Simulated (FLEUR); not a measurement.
# 1 ML Co on Os(0001), fcc site, 1 substrate layers: parallel and opposed starts, part 2 of 3

Wanted: the moments of 1 ML Co on Os(0001), fcc site, 1 substrate layers and the energy of each order that was tried.

FLEUR MaX-R8.1; PBE; all-electron FLAPW film, Dirac cores, scalar-relativistic bands.

So far, largest spin moment in the muffin-tin sphere (μB): step 2 (run 1 (ferro +)) 1.81.

### Step 3. Order 2, typed as antiferro q=(0,1/2,0) +-

Another pattern of signs weighs the neighbour shells otherwise.

This order needs a doubled cell of 4 atoms. The mesh is halved along the doubled vector, so that both cells sample the same points. The k list default-1 (kpts.xml, not shown) is a Γ-centred 12×6×1 mesh.

The input, inp.xml:

```
<?xml version="1.0" encoding="UTF-8" standalone="no"?>
<fleurInput fleurInputVersion="0.39">
   <comment>
      CoOs
   </comment>
   <calculationSetup>
      <cutoffs Kmax="3.6" Gmax="10.8" GmaxXC="10.8" numbands="0"/>
      <scfLoop itmax="120" minDistance="0.00002" maxIterBroyd="15" imix="Anderson" alpha="0.03" precondParam="0.0" spinf="2.0" sdNocoIR="T"/>
      <coreElectrons ctail="T" frcor="F" kcrel="0" coretail_lmax="0"/>
      <xcFunctional name="pbe" relativisticCorrections="F"/>
      <magnetism jspins="2"/>
      <soc l_soc="F" theta="0.0" phi="0.0" spav="F"/>
      <expertModes spex="0" secvar="F"/>
      <geometryOptimization l_f="F" forcealpha="1.0" forcemix="BFGS" epsdisp="0.00001" epsforce="0.00001"/>
      <ldaU l_linMix="F" mixParam="0.05" spinf="1.0"/>
   </calculationSetup>
   <cell>
      <bzIntegration valenceElectrons="62.0" mode="hist" fermiSmearingEnergy="0.00183747">
         <kPointListSelection listName="default-1"/>
         <xi:include xmlns:xi="http://www.w3.org/2001/XInclude" href="kpts.xml"> </xi:include>
      </bzIntegration>
      <xi:include xmlns:xi="http://www.w3.org/2001/XInclude" href="sym.xml"> </xi:include>
      <filmLattice scale="1.0" dVac="9.44" dTilda="11.94">
         <bravaisMatrixFilm>
            <row-1>    5.1667001972688604     0.0000000000000000</row-1>
            <row-2>   -5.1667001972688604     8.9489870356557599</row-2>
         </bravaisMatrixFilm>
         <vacuumEnergyParameters vacuum="1" spinUp="-.25" spinDown="-.25"/>
         <vacuumEnergyParameters vacuum="2" spinUp="-.25" spinDown="-.25"/>
      </filmLattice>
   </cell>
   <atomSpecies>
      <species name="Osmium (Os)" element="Os" atomicNumber="76">
         <mtSphere radius="2.35" gridPoints="777" logIncrement="0.017"/>
         <atomicCutoffs lmax="8" lnonsphr="6"/>
         <electronConfig flipSpins="F">
            <coreConfig>(1s1/2) (2s1/2) (2p1/2) (2p3/2) (3s1/2) (3p1/2) (3p3/2) (4s1/2) (3d3/2) (3d5/2) (4p1/2) (4p3/2) (5s1/2) (4d3/2) (4d5/2) (4f5/2) (4f7/2)</coreConfig>
            <valenceConfig>(5p1/2) (5p3/2) (6s1/2) (5d3/2) (5d5/2)</valenceConfig>
            <stateOccupation state="(5d3/2)" spinUp="1.200000" spinDown="1.200000"/>
            <stateOccupation state="(5d5/2)" spinUp="1.800000" spinDown="1.800000"/>
         </electronConfig>
         <energyParameters s="6" p="6" d="5" f="5"/>
         <lo type="SCLO" l="1" n="5" eDeriv="0"/>
      </species>
      <species name="Cobalt (Co2.000" element="Co" atomicNumber="27">
         <mtSphere radius="2.35" gridPoints="777" logIncrement="0.016"/>
         <atomicCutoffs lmax="8" lnonsphr="6"/>
         <electronConfig flipSpins="F">
            <coreConfig>(1s1/2) (2s1/2) (2p1/2) (2p3/2)</coreConfig>
            <valenceConfig>(3s1/2) (3p1/2) (3p3/2) (4s1/2) (3d3/2) (3d5/2)</valenceConfig>
            <stateOccupation state="(3d3/2)" spinUp="1.5" spinDown="1.3"/>
            <stateOccupation state="(3d5/2)" spinUp="3.0" spinDown="1.2"/>
         </electronConfig>
         <energyParameters s="4" p="4" d="3" f="4"/>
         <lo type="SCLO" l="0" n="3" eDeriv="0"/>
         <lo type="SCLO" l="1" n="3" eDeriv="0"/>
      </species>
      <species name="Cobalt (Co-2.000" element="Co" atomicNumber="27">
         <mtSphere radius="2.35" gridPoints="777" logIncrement="0.016"/>
         <atomicCutoffs lmax="8" lnonsphr="6"/>
         <electronConfig flipSpins="F">
            <coreConfig>(1s1/2) (2s1/2) (2p1/2) (2p3/2)</coreConfig>
            <valenceConfig>(3s1/2) (3p1/2) (3p3/2) (4s1/2) (3d3/2) (3d5/2)</valenceConfig>
            <stateOccupation state="(3d3/2)" spinUp="1.3" spinDown="1.5"/>
            <stateOccupation state="(3d5/2)" spinUp="1.2" spinDown="3.0"/>
         </electronConfig>
         <energyParameters s="4" p="4" d="3" f="4"/>
         <lo type="SCLO" l="0" n="3" eDeriv="0"/>
         <lo type="SCLO" l="1" n="3" eDeriv="0"/>
      </species>
   </atomSpecies>
   <atomGroups>
      <atomGroup species="Osmium (Os)">
         <filmPos label="                   1">.0000000000 .0000000000 -1.9722794132</filmPos>
         <force calculate="T" relaxXYZ="TTT"/>
      </atomGroup>
      <atomGroup species="Osmium (Os)">
         <filmPos label="                   2">.0000000000 1.000/2.000 -1.9722794132</filmPos>
         <force calculate="T" relaxXYZ="TTT"/>
      </atomGroup>
      <atomGroup species="Cobalt (Co2.000">
         <filmPos label="                   3">-1.000/3.000 1.000/6.000 1.9722794132</filmPos>
         <force calculate="T" relaxXYZ="TTT"/>
      </atomGroup>
      <atomGroup species="Cobalt (Co-2.000">
         <filmPos label="                   4">-1.000/3.000 -1.000/3.000 1.9722794132</filmPos>
         <force calculate="T" relaxXYZ="TTT"/>
      </atomGroup>
   </atomGroups>
   <output dos="F" band="F" slice="F">
      <bandDOS minEnergy="-.5*Htr" maxEnergy="0.5*Htr" sigma="0.015" storeEVData="T"/>
      <plotting iplot="0" polar="F">
         <plot TwoD="T" vec1="  1.0  0.0  0.0" vec2="  0.0  1.0  0.0" vec3="  0.0  0.0  1.0" zero="  0.0  0.0 -0.5" file="plot"/>
      </plotting>
      <moessbauerParams electricFieldGradient="F" isomerShift="F" coreHyperfine="F" valenceHyperfine="F"/>
   </output>
</fleurInput>
```

The input, crystal.txt:

```
CoOs
&input film=T cartesian=F /
2.73410000000  0.00000000000  0.00000000000
-2.73410000000  4.73560000000  0.00000000000
0.00000000000  0.00000000000  1.00000000000
1.8897261246
1.0 1.0 1.0

4
76 0.00000000000  0.00000000000  -1.97227941323
76 0.00000000000  0.50000000000  -1.97227941323
27 0.66666650000  0.16666650000  1.97227941323 : 2.000
27 0.66666650000  0.66666650000  1.97227941323 : -2.000

&kpt div1=12 div2=6 div3=1 gamma=T /
```

On the command line:

```bash
$ OMP_NUM_THREADS=1 inpgen -f crystal.txt > inpgen.log  # inp.xml is then edited as shown
$ OMP_NUM_THREADS=1 mpirun -n 2 fleur_MPI > fleur.log
```

What it wrote:

```text
[banner, memory and clock lines left out]
Welcome to FLEUR        (www.flapw.de)
      MaX-Release 8.1          (www.max-centre.eu)

 ========== k-point set info ==========
 Selected k-point list: default-1
 k-point list type: mesh
 12 x 6 x 1
 Number of k points: 38

 ------------Calculation Setup---------------------------
 Number of PE/node        :            2
 Number of OMP-threads    :            1
 k-points in parallel     :            2
 pe's per k-point         :            1
 No of k-point loops      :           19
 Eigenvalue solver        :       lapack
 Number of basis functions:          467
 Approximate size of matrices (H+S) per k-point:         0.006 GB
 Iteration:     1   Distance:      15.13876589 me/bohr^3
 Iteration:     2   Distance:      15.22575456 me/bohr^3
 Iteration:     3   Distance:      15.75809212 me/bohr^3
 Iteration:     4   Distance:       8.56348497 me/bohr^3
 Iteration:     5   Distance:       7.81855974 me/bohr^3
 Iteration:     6   Distance:       6.44649173 me/bohr^3
 Iteration:     7   Distance:       3.60758184 me/bohr^3
 Iteration:     8   Distance:       2.44517990 me/bohr^3
 Iteration:     9   Distance:       3.60322388 me/bohr^3
 Iteration:    10   Distance:       1.85124080 me/bohr^3
[... 29 iterations left out ...]
 Iteration:    40   Distance:       0.00054697 me/bohr^3
 Iteration:    41   Distance:       0.00037639 me/bohr^3
 Iteration:    42   Distance:       0.00016223 me/bohr^3
 Iteration:    43   Distance:       0.00004976 me/bohr^3
 Iteration:    44   Distance:       0.00005003 me/bohr^3
 Iteration:    45   Distance:       0.00004857 me/bohr^3
 Iteration:    46   Distance:       0.00004442 me/bohr^3
 Iteration:    47   Distance:       0.00004127 me/bohr^3
 Iteration:    48   Distance:       0.00003257 me/bohr^3
 Iteration:    49   Distance:       0.00001635 me/bohr^3

 ********************************************************************
 Run finished successfully
 Stop message:
   all done
 ********************************************************************

--- out.xml (last complete iteration) ---
<iteration numberForCurrentRun="   49" overallNumber="   49">
         [... left out ...]
         <bandgap value="0.0318611222" units="eV"/>
         <sumValenceSingleParticleEnergies value="-73.2810567932" units="Htr"/>
         <FermiEnergy value="-0.1678817706" units="Htr"/>
         <valenceDensity>
            <mtCharges spin="1">
               <mtCharge atomType="1" total="5.7981762" s="0.1991415" p="3.0922185" d="2.4855011" f="0.0171155"/>
               <mtCharge atomType="2" total="5.8106411" s="0.2016513" p="3.0939114" d="2.4938452" f="0.0170049"/>
               <mtCharge atomType="3" total="8.7653443" s="1.2053670" p="3.1631952" d="4.3841988" f="0.0095719"/>
               <mtCharge atomType="4" total="7.1369027" s="1.1872462" p="3.1428006" d="2.7934853" f="0.0102124"/>
            </mtCharges>
            <mtCharges spin="2">
               <mtCharge atomType="1" total="5.8106412" s="0.2016513" p="3.0939114" d="2.4938454" f="0.0170049"/>
               <mtCharge atomType="2" total="5.7981759" s="0.1991415" p="3.0922184" d="2.4855009" f="0.0171155"/>
               <mtCharge atomType="3" total="7.1369026" s="1.1872461" p="3.1428005" d="2.7934853" f="0.0102124"/>
               <mtCharge atomType="4" total="8.7653443" s="1.2053669" p="3.1631951" d="4.3841989" f="0.0095719"/>
            </mtCharges>
            <spinDependentCharge spin="1" total="31.0000006" interstitial="3.2283953" mtSpheres="27.5110642" vacuum1="0.0929975" vacuum2="0.1675437"/>
            <spinDependentCharge spin="2" total="31.0000000" interstitial="3.2283947" mtSpheres="27.5110640" vacuum1="0.0929975" vacuum2="0.1675437"/>
            <totalCharge value="62.0000006094"/>
         </valenceDensity>
         [... left out ...]
         <magneticMomentsInMTSpheres units="muBohr">
            <globalMagMoment atomType="1" vec="0.00000   0.00000  -0.01246"/>
            <localMagMoment atomType="1" vec="0.00000   0.00000  -0.01246"/>
            <globalMagMoment atomType="2" vec="0.00000   0.00000   0.01246"/>
            <localMagMoment atomType="2" vec="0.00000   0.00000   0.01246"/>
            <globalMagMoment atomType="3" vec="0.00000   0.00000   1.62844"/>
            <localMagMoment atomType="3" vec="0.00000   0.00000   1.62844"/>
            <globalMagMoment atomType="4" vec="0.00000   0.00000  -1.62844"/>
            <localMagMoment atomType="4" vec="0.00000   0.00000  -1.62844"/>
         </magneticMomentsInMTSpheres>
         [... left out ...]
         <totalEnergy value="   -37350.7202842417" units="Htr">
            <sumOfEigenvalues value="   -22914.9297394794">
               <coreElectrons value="-22841.6486826862"/>
               <valenceElectrons value="-73.2810567932"/>
            </sumOfEigenvalues>
            <densityCoulombPotentialIntegral value="-63937.5562643458"/>
            <densityEffectivePotentialIntegral value="-64985.0058701291"/>
            <chargeDenXCDenIntegral value="-801.3996033928"/>
            <FockExchangeEnergyValence value="0.0000000000"/>
            <FockExchangeEnergyCore value="0.0000000000"/>
         [... left out ...]
            <tkbTimesEntropy value="0.0020546057"/>
            <freeEnergy value="-37350.7223388474"/>
            <extrapolationTo0K value="-37350.7213115445"/>
         </totalEnergy>
         <densityConvergence units="me/bohr^3">
            <chargeDensity spin="1" distance="0.0000111424"/>
            <chargeDensity spin="2" distance="0.0000108766"/>
            <overallChargeDensity distance="0.0000163493"/>
            <spinDensity distance="0.0000147515"/>
         </densityConvergence>
      </iteration>
```

The job ended after 7.7 min (2 MPI ranks of Arm Neoverse V1, shared host; peak memory 0.84 GiB).

Spin moment in the muffin-tin sphere by atom:

| atom | spin moment in the muffin-tin sphere (μB) |
| --- | --- |
| Os1 | -0.01 |
| Os2 | 0.01 |
| Co3 | 1.63 |
| Co4 | -1.63 |

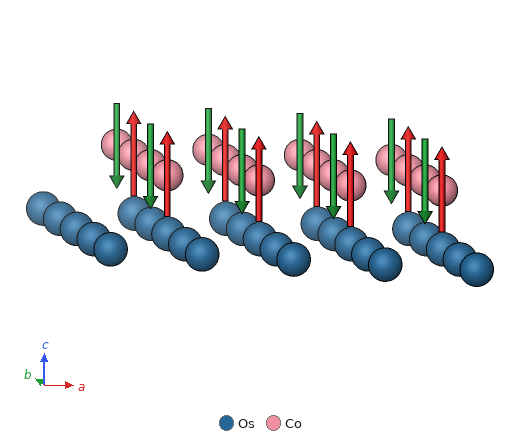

Spin moment in the muffin-tin sphere as arrows, the longest 1.63 μB. Up and down stand for the sign. Arrows give size and sign along the axis of quantisation, drawn up and down the page. The two directions have two colours. 4×2×1 cells are drawn. Some periodic images of atoms are drawn too.

This step gave:

```yaml
free_energy: -1016364.9321 eV
program_s_band_gap_on_this_mesh_in_a_metal_only_a_level_spacing: 0.03186 eV
magnetization: 0 μB
final_state: antiferromagnetic
```

It lies 133 meV a seeded atom over the first start, and its largest moment is 1.63 μB against 1.81 μB.

### Step 4. Order 3, typed as no spin polarisation

A spinless run gives the zero against which the gain from the moments is read.

The k list default-1 (kpts.xml, not shown) is a Γ-centred 12×12×1 mesh.

Edit inp.xml of step 3 so:

```diff
@@ -10,3 +10,3 @@
       <xcFunctional name="pbe" relativisticCorrections="F"/>
-      <magnetism jspins="2"/>
+      <magnetism jspins="1"/>
       <soc l_soc="F" theta="0.0" phi="0.0" spav="F"/>
@@ -17,3 +17,3 @@
    <cell>
-      <bzIntegration valenceElectrons="62.0" mode="hist" fermiSmearingEnergy="0.00183747">
+      <bzIntegration valenceElectrons="31.0" mode="hist" fermiSmearingEnergy="0.00183747">
          <kPointListSelection listName="default-1"/>
@@ -24,4 +24,4 @@
          <bravaisMatrixFilm>
-            <row-1>    5.1667001972688604     0.0000000000000000</row-1>
-            <row-2>   -5.1667001972688604     8.9489870356557599</row-2>
+            <row-1>    5.1667001356448914     0.0000000143052268</row-1>
+            <row-2>   -2.5833500802096001     4.4744935640505812</row-2>
          </bravaisMatrixFilm>
@@ -44,3 +44,3 @@
       </species>
-      <species name="Cobalt (Co2.000" element="Co" atomicNumber="27">
+      <species name="Cobalt (Co)" element="Co" atomicNumber="27">
          <mtSphere radius="2.35" gridPoints="777" logIncrement="0.016"/>
@@ -50,17 +50,4 @@
             <valenceConfig>(3s1/2) (3p1/2) (3p3/2) (4s1/2) (3d3/2) (3d5/2)</valenceConfig>
-            <stateOccupation state="(3d3/2)" spinUp="1.5" spinDown="1.3"/>
-            <stateOccupation state="(3d5/2)" spinUp="3.0" spinDown="1.2"/>
-         </electronConfig>
-         <energyParameters s="4" p="4" d="3" f="4"/>
-         <lo type="SCLO" l="0" n="3" eDeriv="0"/>
-         <lo type="SCLO" l="1" n="3" eDeriv="0"/>
-      </species>
-      <species name="Cobalt (Co-2.000" element="Co" atomicNumber="27">
-         <mtSphere radius="2.35" gridPoints="777" logIncrement="0.016"/>
-         <atomicCutoffs lmax="8" lnonsphr="6"/>
-         <electronConfig flipSpins="F">
-            <coreConfig>(1s1/2) (2s1/2) (2p1/2) (2p3/2)</coreConfig>
-            <valenceConfig>(3s1/2) (3p1/2) (3p3/2) (4s1/2) (3d3/2) (3d5/2)</valenceConfig>
-            <stateOccupation state="(3d3/2)" spinUp="1.3" spinDown="1.5"/>
-            <stateOccupation state="(3d5/2)" spinUp="1.2" spinDown="3.0"/>
+            <stateOccupation state="(3d3/2)" spinUp="1.400000" spinDown="1.400000"/>
+            <stateOccupation state="(3d5/2)" spinUp="2.100000" spinDown="2.100000"/>
          </electronConfig>
@@ -76,12 +63,4 @@
       </atomGroup>
-      <atomGroup species="Osmium (Os)">
-         <filmPos label="                   2">.0000000000 1.000/2.000 -1.9722794132</filmPos>
-         <force calculate="T" relaxXYZ="TTT"/>
-      </atomGroup>
-      <atomGroup species="Cobalt (Co2.000">
-         <filmPos label="                   3">-1.000/3.000 1.000/6.000 1.9722794132</filmPos>
-         <force calculate="T" relaxXYZ="TTT"/>
-      </atomGroup>
-      <atomGroup species="Cobalt (Co-2.000">
-         <filmPos label="                   4">-1.000/3.000 -1.000/3.000 1.9722794132</filmPos>
+      <atomGroup species="Cobalt (Co)">
+         <filmPos label="                   2">-1.000/3.000 1.000/3.000 1.9722794132</filmPos>
          <force calculate="T" relaxXYZ="TTT"/>
```

The input, crystal.txt:

```
CoOs
&input film=T cartesian=F /
2.73409996739  0.00000000757  0.00000000000
-1.36704999025  2.36780002446  0.00000000000
0.00000000000  0.00000000000  1.00000000000
1.8897261246
1.0 1.0 1.0

2
76 0.00000000000  0.00000000000  -1.97227941323
27 0.66666666667  0.33333333333  1.97227941323

&kpt div1=12 div2=12 div3=1 gamma=T /
```

What it wrote:

```text
[banner, memory and clock lines left out]
Welcome to FLEUR        (www.flapw.de)
      MaX-Release 8.1          (www.max-centre.eu)

 ========== k-point set info ==========
 Selected k-point list: default-1
 k-point list type: mesh
 0 x 0 x 0
 Number of k points: 20

 [... set-up left out ...]
 Iteration:     1   Distance:      24.91792457 me/bohr^3
 Iteration:     2   Distance:      15.02121236 me/bohr^3
 Iteration:     3   Distance:      16.47075896 me/bohr^3
 Iteration:     4   Distance:       9.72376882 me/bohr^3
 Iteration:     5   Distance:       9.56743093 me/bohr^3
[...]
<FermiEnergy value="-0.1660108242" units="Htr"/>
         [... left out ...]
         <totalEnergy value="   -18675.3545748887" units="Htr">
            <sumOfEigenvalues value="   -11457.1182732719">
               <coreElectrons value="-11420.7485740505"/>
               <valenceElectrons value="-36.3696992214"/>
            </sumOfEigenvalues>
         [... left out ...]
            <freeEnergy value="-18675.3565172398"/>
            <extrapolationTo0K value="-18675.3555460643"/>
         </totalEnergy>
         <densityConvergence units="me/bohr^3">
            <chargeDensity spin="1" distance="0.0000150128"/>
         </densityConvergence>
      </iteration>
```

The job ended after 25 s (2 MPI ranks; peak memory 0.14 GiB).

This step gave:

| Property | Result |
| --- | --- |
| free energy | -508182.3395 eV |
| program's band gap on this mesh (in a metal only a level spacing) | 0.008532 eV |
| final state | non-magnetic (no spin polarisation) |

It lies 260 meV a seeded atom over the first start.

### Step 5. Energies of the orders

Free energies are divided by the number of seeded atoms, so that cells of unlike size compare. Wavevectors q in the names are fractions of the primitive cell's reciprocal vectors.

Orders:

| start | final state | typed order kept | energy over the lowest (meV a seeded atom) | largest sphere moment (μB) | net moment (μB a primitive cell) | mesh matched | CPU time (s) |
| --- | --- | --- | --- | --- | --- | --- | --- |
| ferro + | ferromagnetic | yes | 0 | 1.815 | 1.868 | yes | 104.9 |
| antiferro q=(0,1/2,0) +- | antiferromagnetic | yes | 133.2 | 1.628 | 0 | yes | 929.3 |
| no spin polarisation | non-magnetic | - | 259.8 | 0 | 0 | yes | 48.89 |

[end of part 2 of 3]

[Logs and program files are shortened in this print: banners, set-up blocks, solver, clock and traceback lines can be left out without a mark of their own.]

[Logs are printed without paths, hosts, clocks, repeated set-up lines and the standing remarks that a program may print on its own settings, such as how far it seeks lower states.]

[Hosts, paths, dates, database ids (printed as entryN), source tags and the programs' standing remarks are cut or masked in the printed files.]

[Where a cell is said to come from a database of computed structures, the database is the Materials Project.]
